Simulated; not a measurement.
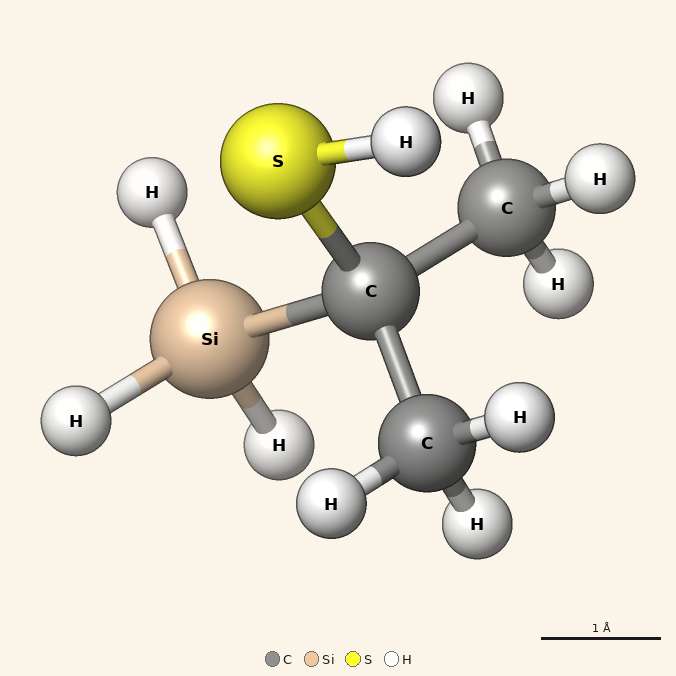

The picture comes from a calculation with the program.

The picture shows a molecular structure as a ball-and-stick model.

Give the formula.

C3H10SSi, 15 atoms: 3 carbon, 10 hydrogen, 1 sulfur and 1 silicon.

How many atoms are distinct by symmetry?

10: 2 C, 1 C, 1 Si, 1 S, 2 H, 2 H, 2 H, 1 H, 2 H, 1 H.

Name some functional groups or characteristic bonds that it holds.

Among them: thiol, Si–H bond.

Cost: the PBE0-D4/def2-TZVP relaxation behind this (15 atoms in its input) needed 15 s (wall time) on one NVIDIA H100 GPU, with 2 threads of AMD EPYC 7R13. The host and GPU were shared, and the program was a development build.
